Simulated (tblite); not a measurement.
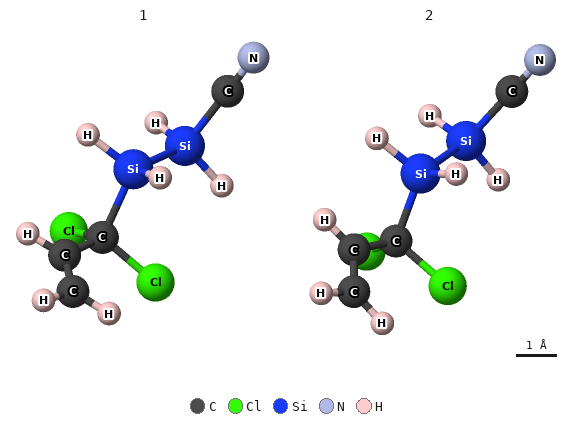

Two geometries of C₄H₇Cl₂NSi₂, drawn at one scale. One is the start of a relaxation, the other its converged end. Style: ball-and-stick. Shown from a free direction.

Level of theory: tblite 0.8.0, GFN2-xTB geometry optimisation, gas phase. 

Which one is relaxed?

Answer. Structure 1 is the relaxed one. Over 107 geometry steps the energy falls by 0.482 eV. The atom that moves furthest after the best rigid fit is a Cl atom (0.60 Å). Largest moves by element: Cl 0.60 Å, H 0.47 Å, C 0.21 Å, Si 0.17 Å, N 0.11 Å. Near-neighbour distances that change, for instance: C–Si 1.846 → 1.942 Å, Si–Si 2.223 → 2.319 Å, C–C 1.513 → 1.476 Å, C–Cl 1.767 → 1.804 Å. Bond angles that change, for instance: Si–Si–H 106.8° → 117.4°, Cl–C–Si 114.6° → 106.9°, C–C–Si 105.7° → 113.3°. Among other motions, groups turn about C–C by about 25°.

The GFN2-xTB geometry optimisation behind this (16 atoms in its input) took 0.91 s of wall time on one thread of AMD EPYC 9R45, with a peak memory of 0.18 GiB. The host was shared with other jobs.
